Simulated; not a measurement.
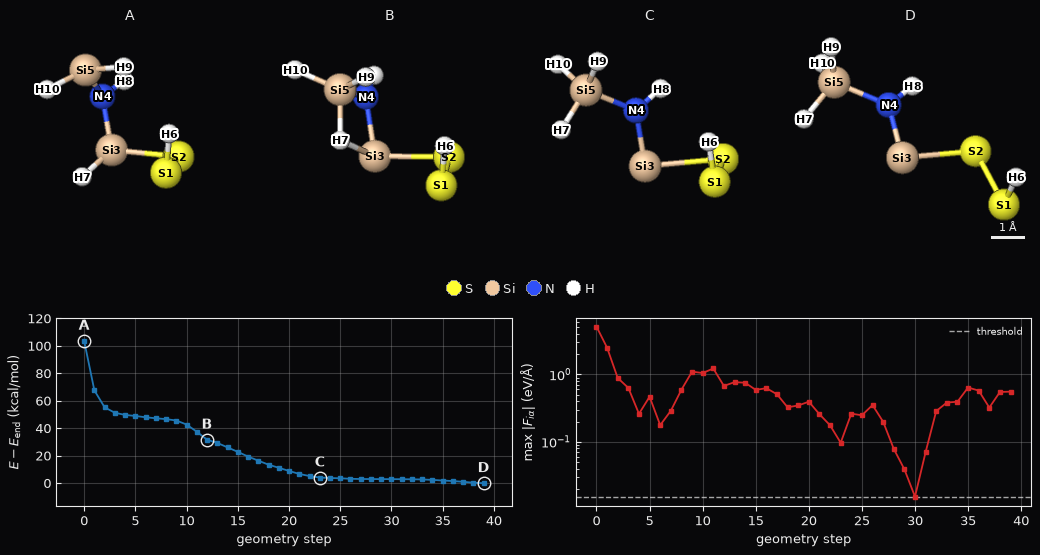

Frames of a relaxation of Si2NH5S2, marked on the history of the run. Style: ball-and-stick. Shown from a free direction.

The run was meant to prepare an end point of a later path (torsion) calculation, from a guessed geometry; whether the relaxed structure still is that end point isn't judged here.

The calculation used RKS PBE0/6-31G. Settings: no spin polarisation; force threshold 0.015 eV/Å; at most 40 steps.

Question: Describe the path.

Answer: The relaxation stopped without meeting its thresholds, so the last structure isn't shown to be converged. It used up its limit of 40 steps. The energy falls by 103.7 kcal/mol in 39 geometry steps. Largest force component: 5.1 eV/Å at the start, 0.56 eV/Å at the end. The largest moves after the best rigid fit, 2.55 Å, are those of H7 and H10. By element the largest moves are H 2.55 Å, S 2.09 Å, Si 1.47 Å, N 0.90 Å. Some distances before and after: Si3–H7 1.421 → 3.243 Å, Si5–H7 3.301 → 1.499 Å, Si3–Si5 2.853 → 3.167 Å, S1–S2 1.988 → 2.219 Å. New bonds form: Si5–H7 (3.30 → 1.50 Å). Bonds break: Si3–H7 (1.42 → 3.24 Å). Among the angles between lasting bonds that change: S2–Si3–N4 105.4° → 93.7°, S2–S1–H6 102.5° → 94.6°, Si3–N4–H8 113.1° → 119.9°. Among other motions, groups turn about S2–Si3 by about 60°. Cost: 3.8 min on 1 thread of Arm Neoverse V1 (shared host), peak memory 0.18 GiB. From step 0 to 12: H7 moves most (1.29 Å), energy −72.1 kcal/mol. From step 12 to 23: H8 moves most (1.68 Å), energy −27.6 kcal/mol. From step 23 to 39: H6 moves most (2.00 Å), energy −4.11 kcal/mol.

| step | E − E(0), kcal/mol | largest force component, eV/Å |
| --- | --- | --- |
| 0 | 0.00 | 5.1386 |
| 1 | -36.13 | 2.4925 |
| 2 | -48.45 | 0.8872 |
| 3 | -52.42 | 0.6325 |
| 4 | -54.00 | 0.2610 |
| 5 | -54.75 | 0.4682 |
| 6 | -55.71 | 0.1772 |
| 7 | -56.43 | 0.2894 |
| 8 | -57.06 | 0.5943 |
| 9 | -58.07 | 1.1027 |
| 10 | -61.00 | 1.0502 |
| 12 | -72.06 | 0.6767 |
| 13 | -74.39 | 0.7697 |
| 15 | -80.89 | 0.5910 |
| 16 | -84.33 | 0.6264 |
| 18 | -90.24 | 0.3261 |
| 19 | -92.51 | 0.3469 |
| 21 | -97.00 | 0.2576 |
| 22 | -98.52 | 0.1764 |
| 24 | -99.97 | 0.2623 |
| 25 | -100.15 | 0.2482 |
| 27 | -100.68 | 0.1990 |
| 28 | -100.72 | 0.0788 |
| 30 | -100.78 | 0.0154 |
| 31 | -100.83 | 0.0706 |
| 33 | -101.00 | 0.3834 |
| 34 | -101.32 | 0.3943 |
| 36 | -102.18 | 0.5770 |
| 37 | -102.71 | 0.3228 |
| 39 | -103.73 | 0.5566 |
